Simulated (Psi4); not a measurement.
**C6H8 (1,3-Cyclohexadiene) at PBE0/6-31G(d) (spherical functions)**

What is the energy change on altering one bond length of C6H8 (1,3-Cyclohexadiene) at PBE0/6-31G* (spherical functions)? 

The results are computed with Psi4 1.11.

**1. The structure to begin with**

C6H8 has 14 atoms, charge 0, and is taken as a singlet. As SMILES, `C1=CCCC=C1`. The coordinates come from a PBE0-D4/def2-TZVP relaxation.

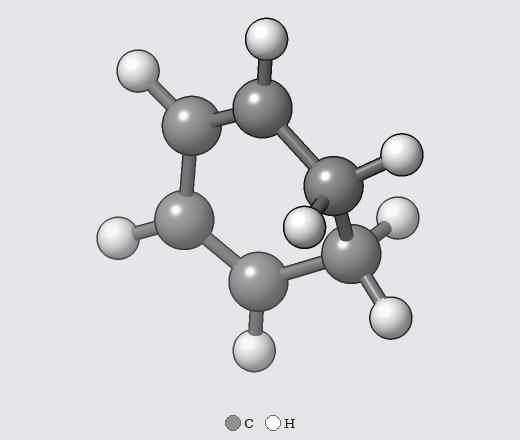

The structure, seen from a chosen angle (carbon grey, hydrogen white).

**2. Energy and gradient at PBE0/6-31G(d) (spherical functions)**

Contents of run.py:

```python
import psi4

psi4.set_memory('1600 MB')
psi4.set_num_threads(1)
psi4.set_output_file('c6h8.out', False)

molecule = psi4.geometry("""
0 1
C     -0.368800    -1.509750     0.053650
C      0.417410    -0.957880     0.981200
C      0.929420     0.439410     0.800870
C     -0.059100     1.301560     0.025840
C     -0.609540     0.573900    -1.163530
C     -0.762120    -0.752170    -1.127710
H     -0.705760    -2.535870     0.154260
H      0.744910    -1.532050     1.841590
H      1.155780     0.899310     1.765970
H      1.883990     0.389860     0.254650
H      0.413370     2.239770    -0.275330
H     -0.899610     1.579070     0.680470
H     -0.938120     1.145490    -2.025230
H     -1.201810    -1.280690    -1.966710
symmetry c1
no_reorient
no_com
""")

psi4.set_options({
    'basis': '6-31G*',
    'reference': 'rks',
    'puream': True,
    'e_convergence': 1e-09,
    'd_convergence': 1e-08,
    'scf_type': 'pk',
    'dft_radial_points': 99,
    'dft_spherical_points': 590,
})

E, wfn = psi4.gradient('pbe0', molecule=molecule, return_wfn=True)
psi4.oeprop(wfn, 'QUADRUPOLE', 'MAYER_INDICES', 'MULLIKEN_CHARGES', title='PBE0')
print('gradient / Eh bohr^-1')
print(E.np.round(6))
print(f'energy = {wfn.energy():.10f} Eh')
```

Command:

```bash
$ python run.py
```

c6h8.out:

```text
[...]
  Running in c1 symmetry.
[...]
  Nuclear repulsion =  220.238435550684386
[...]
  Multiplicity = 1
[...]
  Nalpha       = 22
  Nbeta        = 22
[...]
    Number of basis functions: 100
[...]
   @RKS iter   1:  -232.80570840775914   -1.56915e-01   7.47348e-03 DIIS/ADIIS
[...]
   @RKS iter  10:  -233.12777916576519   -8.10019e-12   5.72427e-09 DIIS
[...]
    Orbital Energies [Eh]
    ---------------------
    Doubly Occupied:
       1A    -10.222771     2A    -10.222588     3A    -10.221732
       4A    -10.221725     5A    -10.218410     6A    -10.218128
       7A     -0.861456     8A     -0.759828     9A     -0.759176
      10A     -0.632082    11A     -0.600625    12A     -0.518803
      13A     -0.498016    14A     -0.450782    15A     -0.429774
      16A     -0.421997    17A     -0.399131    18A     -0.376393
      19A     -0.337737    20A     -0.321930    21A     -0.312229
      22A     -0.215148
[...]
  @RKS Final Energy:  -233.12777916576519
   => Energetics <=
    Nuclear Repulsion Energy =            220.2384355506843860
    One-Electron Energy =                -749.1328250276210383
    Two-Electron Energy =                 322.5759848206606648
    DFT Exchange-Correlation Energy =     -26.8093745094891709
    Empirical Dispersion Energy =           0.0000000000000000
    VV10 Nonlocal Energy =                  0.0000000000000000
    Total Energy =                       -233.1277791657651903
[...]
  -Total Gradient:
     Atom            X                  Y                   Z
    ------   -----------------  -----------------  -----------------
       1        0.002374007967     0.003403158227     0.002516851506
       2       -0.002340252733    -0.000494063705    -0.004147648164
       3       -0.001564906527    -0.000271654295    -0.000519248684
       4        0.000696795057    -0.001511550508    -0.000336041973
       5       -0.000149350259    -0.004424175909     0.001816756725
       6        0.001522942696     0.004443089256     0.001220997668
       7        0.000706861816     0.001991352758     0.000061821165
       8       -0.000678066321     0.000824717530    -0.001768522704
       9       -0.000484593739    -0.001119200410    -0.001837307958
      10       -0.001581405902    -0.000230016394     0.000834809013
      11       -0.001023073244    -0.001907640956     0.000404133023
      12        0.001157917695    -0.000627131454    -0.001239692186
[...]
 Multipole Moments:
 ------------------------------------------------------------------------------------
     Multipole            Electronic (a.u.)      Nuclear  (a.u.)        Total (a.u.)
 ------------------------------------------------------------------------------------
 L = 1.  Multiply by 2.5417464519 to convert [e a0] to [Debye]
 Dipole X            :          4.3424487           -4.2776407            0.0648079
 Dipole Y            :          8.6796503           -8.5504249            0.1292254
 Dipole Z            :          4.1212249           -4.0599065            0.0613184
 Magnitude           :                                                    0.1570325
 L = 2.  Multiply by 1.3450342976 to convert [e a0^2] to [Debye ang]
 Quadrupole XX       :       -106.4181804           78.6433179          -27.7748626
 Quadrupole XY       :        -23.1758864           23.7955745            0.6196881
[...]
  Mulliken Charges: (a.u.)
   Center  Symbol    Alpha    Beta     Spin     Total
       1     C     3.07753  3.07753  0.00000 -0.15507
       2     C     3.07906  3.07906  0.00000 -0.15812
       3     C     3.18606  3.18606  0.00000 -0.37213
       4     C     3.18608  3.18608  0.00000 -0.37216
       5     C     3.07905  3.07905  0.00000 -0.15810
       6     C     3.07754  3.07754  0.00000 -0.15508
       7     H     0.41907  0.41907  0.00000  0.16186
       8     H     0.41819  0.41819  0.00000  0.16362
       9     H     0.41232  0.41232  0.00000  0.17536
      10     H     0.40776  0.40776  0.00000  0.18447
      11     H     0.41232  0.41232  0.00000  0.17536
[...]
```

The script printed:

```text
gradient / Eh bohr^-1
[[ 2.374e-03  3.403e-03  2.517e-03]
 [-2.340e-03 -4.940e-04 -4.148e-03]
 [-1.565e-03 -2.720e-04 -5.190e-04]
 [ 6.970e-04 -1.512e-03 -3.360e-04]
 [-1.490e-04 -4.424e-03  1.817e-03]
 [ 1.523e-03  4.443e-03  1.221e-03]
 [ 7.070e-04  1.991e-03  6.200e-05]
 [-6.780e-04  8.250e-04 -1.769e-03]
 [-4.850e-04 -1.119e-03 -1.837e-03]
 [-1.581e-03 -2.300e-04  8.350e-04]
 [-1.023e-03 -1.908e-03  4.040e-04]
 [ 1.158e-03 -6.270e-04 -1.240e-03]
 [ 4.380e-04 -1.304e-03  1.535e-03]
 [ 9.250e-04  1.226e-03  1.457e-03]]
energy = -233.1277791658 Eh
```

It took 46 s on 1 thread of Intel Xeon 6975P-C (Granite Rapids), shared host; peak memory 0.83 GiB.

**3. The distorted shape: a single-point energy at PBE0/6-31G(d) (spherical functions)**

Contents of job.dat:

```
memory 1600 mb

molecule system {
  0 1
  C
  C 1 1.335304
  C 2 1.499031 1 120.18442
  C 3 1.523531 2 111.53452 1 31.43411
  C 4 1.499024 3 111.54173 2 -44.48998
  C 5 1.3353 4 120.18154 3 31.43045
  H 1 1.084706 2 120.62684 3 177.14472
  H 2 1.084988 1 120.65415 7 1.01681
  H 3 1.967 2 110.90374 8 -29.1238
  H 3 1.100916 2 108.29378 8 86.92589
  H 4 1.092781 5 110.90702 6 154.69062
  H 4 1.100913 11 106.11402 5 -117.38881
  H 5 1.084992 6 120.65543 1 -177.51552
  H 6 1.084704 5 120.6272 13 1.03585
  symmetry c1
  no_reorient
  no_com
}

set {
  basis                6-31G*
  puream               true
  e_convergence        1e-09
  d_convergence        1e-08
  scf_type             pk
  dft_radial_points    99
  dft_spherical_points 590
}

e_tot, wfn = energy("pbe0", return_wfn=True)
oeprop(wfn, "QUADRUPOLE", "MULLIKEN_CHARGES", "DIPOLE", title="PBE0")
print_variables()
```

Command:

```bash
$ psi4 -n 1 job.dat job.out
```

job.out, cut to the lines that bear on the results:

```text
[...]
  Running in c1 symmetry.
[...]
  Nuclear repulsion =  217.455282264005234
[...]
  Multiplicity = 1
[...]
  Nalpha       = 22
  Nbeta        = 22
[...]
    Number of basis functions: 100
[...]
   @RKS iter   1:  -232.56133912679744   -1.57074e-01   8.18261e-03 ADIIS/DIIS
[...]
   @RKS iter  13:  -233.00402531522232   -3.92220e-12   5.18436e-09 DIIS
[...]
    Orbital Energies [Eh]
    ---------------------
    Doubly Occupied:
       1A    -10.283742     2A    -10.234181     3A    -10.233967
       4A    -10.233953     5A    -10.231372     6A    -10.228270
       7A     -0.872018     8A     -0.771009     9A     -0.761029
      10A     -0.631811    11A     -0.607101    12A     -0.522191
      13A     -0.508049    14A     -0.445125    15A     -0.436817
      16A     -0.432363    17A     -0.394303    18A     -0.376155
      19A     -0.339924    20A     -0.324393    21A     -0.273106
      22A     -0.224023
[...]
  @RKS Final Energy:  -233.00402531522232
   => Energetics <=
    Nuclear Repulsion Energy =            217.4552822640052341
    One-Electron Energy =                -743.1241976127455473
    Two-Electron Energy =                 319.3383675116077143
    DFT Exchange-Correlation Energy =     -26.6734774780897474
    Empirical Dispersion Energy =           0.0000000000000000
    VV10 Nonlocal Energy =                  0.0000000000000000
    Total Energy =                       -233.0040253152222931
[...]
 Multipole Moments:
 ------------------------------------------------------------------------------------
     Multipole            Electronic (a.u.)      Nuclear  (a.u.)        Total (a.u.)
 ------------------------------------------------------------------------------------
 L = 1.  Multiply by 2.5417464519 to convert [e a0] to [Debye]
 Dipole X            :         -0.7222795            0.6091274           -0.1131522
 Dipole Y            :          0.8739319           -0.9937808           -0.1198489
 Dipole Z            :         -2.9557599            2.5174359           -0.4383240
 Magnitude           :                                                    0.4682896
 L = 2.  Multiply by 1.3450342976 to convert [e a0^2] to [Debye ang]
 Quadrupole XX       :        -56.4659489           27.8289909          -28.6369580
 Quadrupole XY       :         39.0165236          -39.6060334           -0.5895098
[...]
  Mulliken Charges: (a.u.)
   Center  Symbol    Alpha    Beta     Spin     Total
[...]
```

Run time: 37 s. Hardware: 1 thread of Intel Xeon 6975P-C (Granite Rapids), shared host; peak memory 0.83 GiB.

**4. Outcome**

At PBE0/6-31G* (spherical functions):

```
                                                         quantity          value
                                        first shape: total energy  -233.12778 Eh
                                       first shape: dipole moment         0.40 D
                                         first shape: HOMO energy       -5.85 eV
                                         first shape: LUMO energy       -0.27 eV
                                       first shape: HOMO–LUMO gap        5.58 eV
                            first shape: largest force on an atom     0.250 eV/Å
                                    distorted shape: total energy  -233.00403 Eh
                                   distorted shape: dipole moment         1.19 D
                                     distorted shape: HOMO energy       -6.10 eV
                                     distorted shape: LUMO energy       -1.50 eV
                                   distorted shape: HOMO–LUMO gap        4.60 eV
energy change with the C3–H9 bond stretched from 1.093 to 1.967 Å       3.368 eV
```

With the C3–H9 bond stretched from 1.093 to 1.967 Å the energy rises by 3.37 eV (78 kcal/mol). The first shape isn't relaxed at this level, so the change isn't measured from a minimum. A restricted reference can't describe the breaking bond well at this length. Mulliken charges (first shape) run from -0.37 on C4 to +0.18 on H12. Mulliken charges (distorted shape) run from -0.39 on C4 to +0.21 on H12.
